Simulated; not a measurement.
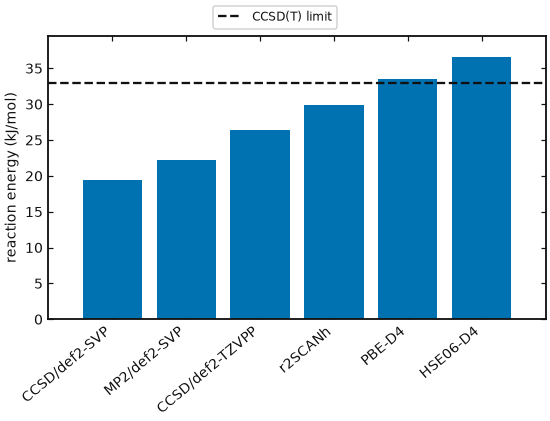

Electronic reaction energy of GeSiH₆S ([SiH3][GeH2][SH]) + H₂O (O) → GeSiH₆O ([OH][GeH2][SiH3]) + H₂S (S) (SMILES in brackets) at several levels (functionals in def2-TZVPP unless a basis is named), isolated molecules at PBE0-D4 triple-zeta geometries, minima by their frequencies, no zero-point or thermal terms. The line is frozen-core CCSD(T) at the basis limit (MP2 extrapolated from triple and quadruple zeta, plus CCSD(T) less MP2 in a smaller set). No dispersion term is added to r2SCANh. The distance of CCSD/def2-SVP, MP2/def2-SVP and CCSD/def2-TZVPP to the limit includes basis error. The limit lies 5.5 kJ/mol from CCSD(T)/def2-TZVPP, so the line itself is uncertain by a part of that.

Which level comes closest to the line (CCSD(T) limit), and which misses most?

Closest PBE-D4 (33.5 kJ/mol), against 33.0 kJ/mol; farthest CCSD/def2-SVP (19.4 kJ/mol).

What do zero-point energy and temperature add?

Zero-point change −5.4 kJ/mol; at 298.15 K and 1 bar the CCSD(T) limit plus thermal terms gives an enthalpy of reaction of 26.4 and a free energy of 26.8 kJ/mol (harmonic PBE0-D4 modes, ideal gas).

Known limits of this run: no scalar relativity up to krypton; outer-core shells are correlated without core-valence functions, which makes the correlated values less sure.
